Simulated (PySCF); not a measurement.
C₄H₉NO₂Si (SMILES C=CO[SiH2]CC(N)=O)

Input

```
{"job": {"kind": "uv", "xc": "wB97X-D", "basis": "def2-SVPD", "nstates": 8, "ntriplets": 3}, "charge": 0, "multiplicity": 1}
C      2.197055     1.249489    -0.008617
C      2.580967    -0.010308    -0.077287
O      1.777437    -1.098959    -0.052350
Si     0.192378    -1.406776    -0.126385
C     -0.854113    -0.529897     1.227131
C     -1.510397     0.701662     0.680197
N     -2.757432     0.506955     0.182766
O     -0.979170     1.792101     0.639428
H      1.163061     1.534539     0.081070
H      2.926131     2.038080    -0.027397
H      3.623126    -0.300304    -0.155384
H      0.224919    -2.840718     0.133102
H     -0.367195    -1.061825    -1.436124
H     -1.605878    -1.210321     1.621572
H     -0.194423    -0.237662     2.043161
H     -3.231061     1.282694    -0.248857
H     -3.192401    -0.396718     0.163527
```

Command:

```sh
OMP_NUM_THREADS=1 python probes_run.py task.json out
```

Geometry: GFN2-xTB.

Theory: wB97X-D/def2-SVPD, SCF density, gas phase (PySCF).

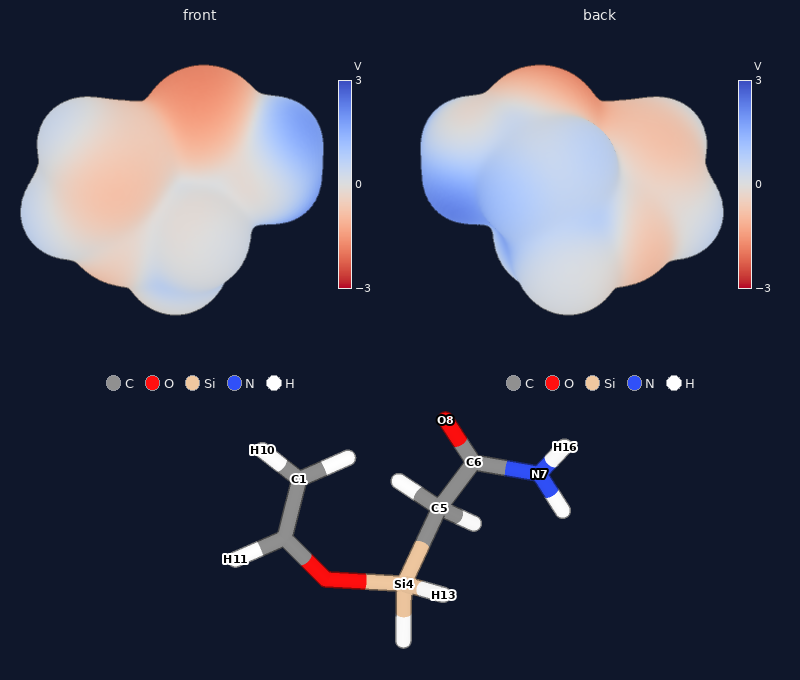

Figure 1. The electrostatic potential painted on the density surface at 0.001 e/bohr³, seen from the front and from behind; the colour scale runs from red (negative) to blue (positive). The bare structure is drawn below in the same view.

Question: Which sites attract a positive test charge, and which a negative one?

Answer: A positive charge is drawn to the negative regions and a negative charge to the positive ones. The most negative region (about −1.7 V) lies over O8, the most positive (about +2.1 V) over H17. O8 is a likely acceptor of a hydrogen bond.

Question: How polar is the molecule by this calculation?

Answer: Its dipole moment is 3.65 D.

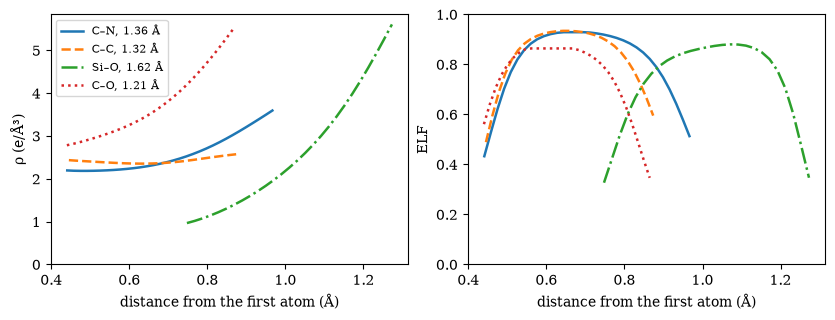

Figure 2. Total electron density and electron localisation function along straight lines between neighbouring atoms. The curves leave out the atomic cores.

Question: What kind of bonding do the profiles show?

Answer: C–N (1.36 Å): ρ at the midpoint is about 2.4 e/Å³; the ELF peaks at about 0.95 between the atoms, as expected for localised, covalent bonding.
C–C (1.32 Å): ρ is about 2.4 e/Å³ halfway; the ELF peaks at about 0.95 between the atoms (a multiple bond).
Si–O (1.62 Å): the density is about 1.1 e/Å³ at the midpoint; the ELF peaks at about 0.90 between the atoms, as expected for a polar covalent bond.
C–O (1.21 Å): the density is about 3.3 e/Å³ at the midpoint; the ELF peaks at about 0.85 between the atoms: a short, multiple covalent bond.

Run time: the TDDFT wB97X-D/def2-SVPD run behind this (17 atoms in its input) needed 2.2 min of wall time on one thread of Arm Neoverse N1, with a peak memory of 1.1 GiB. The host was shared with other jobs, which can slow a run.
